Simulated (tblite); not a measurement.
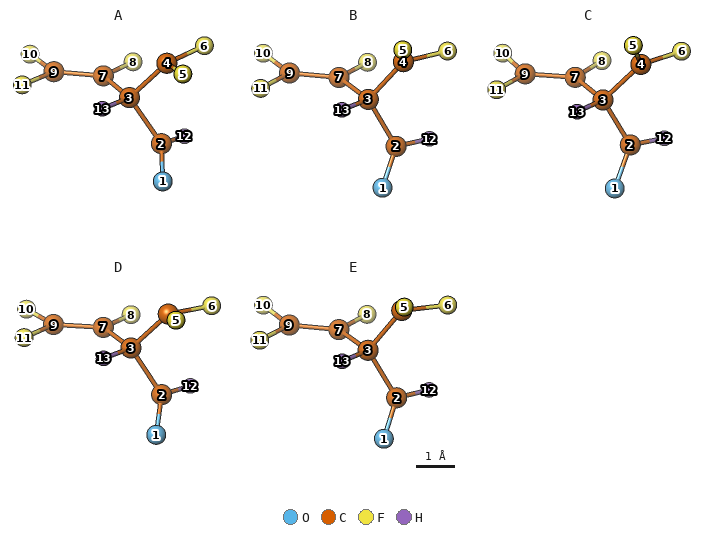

5 geometries from one relaxation of C5H2F5O (multiplicity 2), in shuffled order. The picture is a ball-and-stick view, seen at a tilt.

Level of theory: GFN2-xTB geometry optimisation, gas phase in tblite 0.8.0. 

> Order the frames from highest to lowest energy.

C, B, E, D, A. They are steps 0, 16, 20, 35, 71, at +52.5 kJ/mol, +14.5 kJ/mol, +9.72 kJ/mol, +3.75 kJ/mol relative to the last. The atom that moves furthest after the best rigid fit is F5 (0.92 Å). Largest moves by element: F 0.92 Å, O 0.77 Å, H 0.34 Å, C 0.14 Å. Near-neighbour distances that change, for instance: C2–C3 1.499 → 1.553 Å, O1–C2 1.243 → 1.190 Å, C9–F10 1.353 → 1.317 Å, C4–F5 1.361 → 1.330 Å. Among the angles between lasting bonds that change: F5–C4–F6 120.1° → 110.2°, F10–C9–F11 119.2° → 111.3°, C7–C9–F10 119.8° → 125.9°. Groups turn about C2–C3 by about 35°. After 71 geometry steps the energy has fallen by 52.5 kJ/mol.

The GFN2-xTB geometry optimisation behind this (13 atoms in its input) needed 0.71 s of wall time on one thread of Arm Neoverse N1, with a peak memory of 0.18 GiB. The host was shared with other jobs.
